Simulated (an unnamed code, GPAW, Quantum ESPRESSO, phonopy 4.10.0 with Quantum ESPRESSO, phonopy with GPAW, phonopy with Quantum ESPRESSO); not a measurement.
LiSc, space group Pm-3m: vibrational modes at Γ.

Method: DFT PBE, scalar-relativistic, plane waves, JTH PAW pseudopotentials (phonopy 4.10.0 with Quantum ESPRESSO 7.5). Settings: X PBE, P JTH PAW, cutoff 50 Ry, smearing width 0.00735 Ry, 12×12×12 k-mesh, own relaxed cell on, 1×1×1 supercell, displacement 0.02 Å, n displaced cells 2.

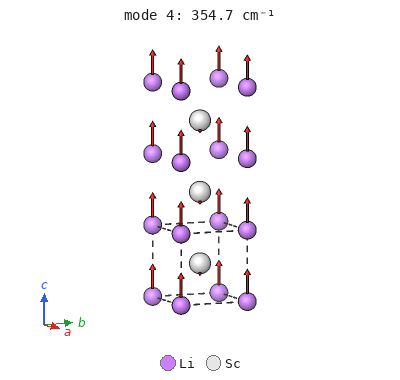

Displacement patterns of mode 4 at Γ; arrows are exaggerated. 1×1×3 cells are drawn. Some periodic images of atoms are drawn too.

Q: What does this show?

2 atoms give 6 modes, of which three are translations at zero and 3 are optical. In the optical mode the centre of mass rests, so Li takes the share M(Sc)/(M(Li) + M(Sc)) = 87 % of the kinetic energy. The highest mode in this list at Γ, 354.7 cm⁻¹, is mostly motion of Li (87 % of the kinetic energy).

Run time: 56 s on 2 threads of Arm Neoverse V2, shared host (Quantum ESPRESSO, forces on displaced supercells, PBE, LiSc, 2 atoms, k-mesh 12×12×12, supercell 1×1×1).

[Hosts, paths, dates, database ids (printed as entryN), source tags and the programs' standing remarks are cut or masked in the printed files.]
